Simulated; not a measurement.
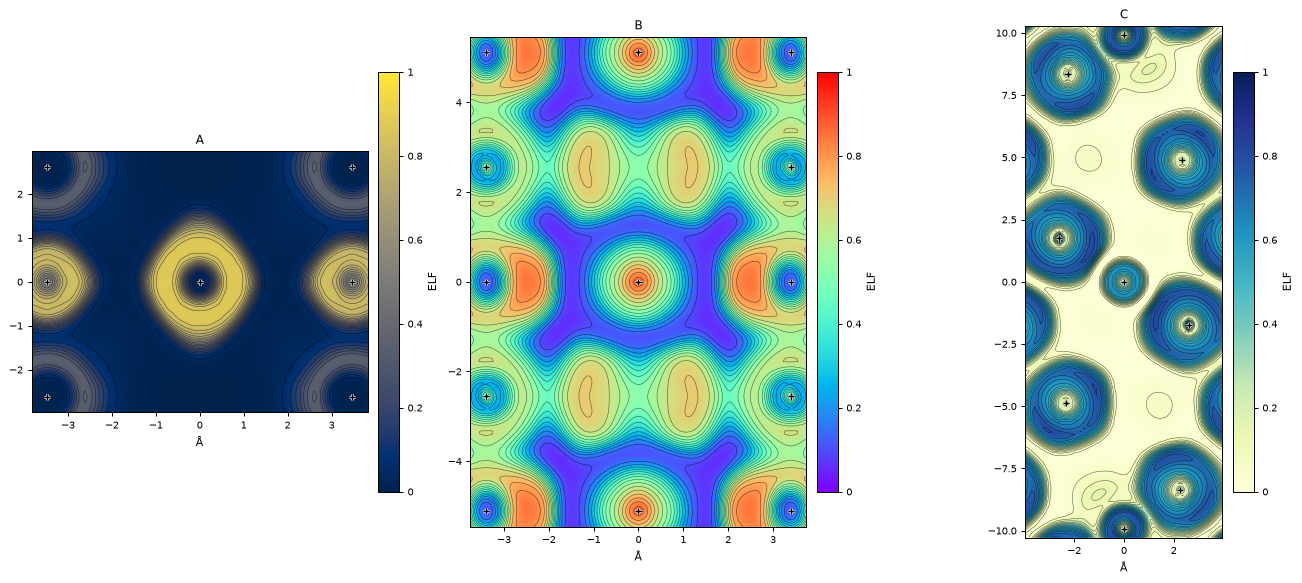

The ELF of 3 systems, each on a plane through atoms (crosses mark nuclei in the plane).

Method: DFT, r2SCAN+rVV10, plane waves, PAW.

System 1: NaNbI₆, the (010) plane of the conventional cell. Space group R-3; a cell that goes back to a database of computed crystals (as listed there, or changed since), not necessarily the ambient phase; started from the MgTiF6-148 prototype, which need not be the ambient phase.

```
Na Nb I
1.0
    -3.60865    6.25036    0.00000
     7.21730    0.00000    0.00000
     0.00000    0.00000  -19.86199
Na Nb I
3 3 18
Direct
  0.66667 0.33333 0.83333
  0.00000 0.00000 0.50000
  0.33333 0.66667 0.16667
  0.33333 0.66667 0.66667
  0.66667 0.33333 0.33333
  0.00000 0.00000 0.00000
  0.03242 0.33958 0.74580
  0.36575 0.00624 0.41247
  0.69909 0.67291 0.07913
  0.66042 0.69284 0.74580
  0.99376 0.35951 0.41247
  0.32709 0.02618 0.07913
  0.02618 0.69909 0.92087
  0.35951 0.36575 0.58753
  0.69284 0.03242 0.25420
  0.67291 0.97382 0.92087
  0.00624 0.64049 0.58753
  0.33958 0.30716 0.25420
  0.30091 0.32709 0.92087
  0.63425 0.99376 0.58753
  0.96758 0.66042 0.25420
  0.30716 0.96758 0.74580
  0.64049 0.63425 0.41247
  0.97382 0.30091 0.07913
```

System 2: AgAsSe₃, the (010) plane of the conventional cell. Space group I4/mcm; a cell that goes back to a database of computed crystals (as listed there, or changed since), not necessarily the ambient phase; started from the SrTiO3-140 prototype, which need not be the ambient phase.

```cif
data_structure
_symmetry_space_group_name_H-M 'P 1'
_symmetry_Int_Tables_number 1
_cell_length_a 6.7911
_cell_length_b 6.7911
_cell_length_c 10.2233
_cell_angle_alpha 90.000
_cell_angle_beta 90.000
_cell_angle_gamma 90.000
_cell_volume 471.49
loop_
_atom_site_label
_atom_site_type_symbol
_atom_site_fract_x
_atom_site_fract_y
_atom_site_fract_z
_atom_site_occupancy
Ag1 Ag 0.00000 0.50000 0.25000 1
Ag2 Ag 0.50000 0.00000 0.75000 1
Ag3 Ag 0.50000 0.00000 0.25000 1
Ag4 Ag 0.00000 0.50000 0.75000 1
As1 As 0.00000 0.00000 0.00000 1
As2 As 0.50000 0.50000 0.50000 1
As3 As 0.00000 0.00000 0.50000 1
As4 As 0.50000 0.50000 0.00000 1
Se1 Se 0.36673 0.86673 0.00000 1
Se2 Se 0.86673 0.36673 0.50000 1
Se3 Se 0.13327 0.36673 0.00000 1
Se4 Se 0.63327 0.86673 0.50000 1
Se5 Se 0.36673 0.13327 0.50000 1
Se6 Se 0.86673 0.63327 0.00000 1
Se7 Se 0.63327 0.13327 0.00000 1
Se8 Se 0.13327 0.63327 0.50000 1
Se9 Se 0.00000 0.00000 0.75000 1
Se10 Se 0.50000 0.50000 0.25000 1
Se11 Se 0.00000 0.00000 0.25000 1
Se12 Se 0.50000 0.50000 0.75000 1
```

System 3: RbPbF₅, the (110) plane of the conventional cell. Space group P4/mmm; a cell that goes back to a database of computed crystals (as listed there, or changed since), not necessarily the ambient phase; started from the SiSnPd5-123 prototype, which need not be the ambient phase.

```yaml
crystal:
  lattice:
    - [3.70512, 0.00000, 0.00000]
    - [0.00000, 3.70512, 0.00000]
    - [0.00000, 0.00000, 6.94734]
  atoms:
    - { symbol: Rb, position: [0.00000, 0.00000, 0.50000] }
    - { symbol: Pb, position: [0.50000, 0.50000, 0.00000] }
    - { symbol: F, position: [0.00000, 0.00000, 0.00000] }
    - { symbol: F, position: [0.50000, 0.00000, 0.79109] }
    - { symbol: F, position: [0.00000, 0.50000, 0.79109] }
    - { symbol: F, position: [0.50000, 0.00000, 0.20891] }
    - { symbol: F, position: [0.00000, 0.50000, 0.20891] }
```

Q: Match each panel to its system.

A: Panel A is system 3, RbPbF₅: the plane holds Rb, Pb and F. Pb–F (2.62 Å): the ELF is about 0.10 at the midpoint: no localised pair shows between them. Panel B is system 2, AgAsSe₃: the plane holds Ag, As and Se. As–Se (2.56 Å): the ELF peaks at about 0.70 between the atoms. Panel C is system 1, NaNbI₆: the plane holds Na, Nb and I. Nb–I (2.76 Å): the ELF is about 0.55 at the midpoint.

Wall times: r2SCAN+rVV10 single point (10 atoms), 46 s; r2SCAN+rVV10 relaxation (2 runs, 7 to 8 atoms), 41 to 99 s each. They ran on 4 threads of Arm Neoverse V1. Launch command: `dft run input.yaml --threads 4 --pin off --max-ram 4608MiB --backend cpu --events-out ev --progress --plain --runs-dir out`. This isn't a like-for-like benchmark. The hosts were shared with other jobs. The program was a development build.
